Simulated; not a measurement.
```
CELL_PARAMETERS angstrom
3.92590 0.00000 0.00000
0.00000 7.85839 0.00000
0.00000 0.00000 4.96128
ATOMIC_POSITIONS crystal
Pb 0.50000 0.75531 0.75590
Sn 0.00000 0.00000 0.22178
O 0.50000 0.00000 0.01771
O 0.00000 0.76129 0.00691
Pb 0.50000 0.24469 0.75590
Pb 0.00000 0.50000 0.23858
O 0.50000 0.50000 0.99631
O 0.00000 0.23871 0.00691
```

Space group Pmm2; a cell that goes back to a database of computed crystals (as listed there, or changed since), not necessarily the ambient phase; started from the litharge host prototype, which need not be the ambient phase.

Method: DFT, r2SCAN+rVV10, plane waves, PAW.

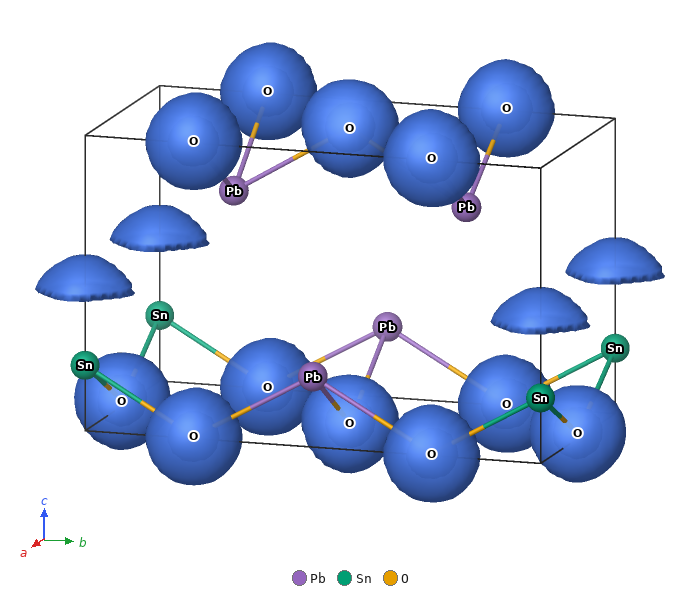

SnPb$_{3}$O$_{4}$. Isosurface of the ELF at 0.75 (blue), seen slightly off an axis. Core shells and regions of very low density are left out. Sticks mark near contacts.

Identify the bonds, lone pairs and shells in this picture.

At this value the surface marks out one lobe on Sn, pointing away from the bonds (lone pairs) and four regions wrapped around O (the valence shell of each), counted in one cell of 8 atoms. Any copies at cell faces, edges or corners count once. Along the contacts the grid gives the following. Sn–O (2.16 Å): the ELF peaks at about 0.85 in the valence shell of O, 0.6 Å from its nucleus, and is about 0.20 at the midpoint: no localised pair shows between them. Pb–O (2.30 Å): the ELF peaks at about 0.80 in the valence shell of O, 0.6 Å from its nucleus, and drops to about 0.15 between the two atoms.

Cost: the r2SCAN+rVV10 relaxation behind this (8 atoms in its input) needed 3.7 min (wall time) on 2 threads of AMD EPYC 7R13 (Zen 3), with a peak memory of 1.3 GiB. Command: `dft run input.yaml --threads 2 --pin off --max-ram 20275MiB --backend cpu --events-out ev --progress --plain --runs-dir out`. The machine was shared, and the program was a development build.
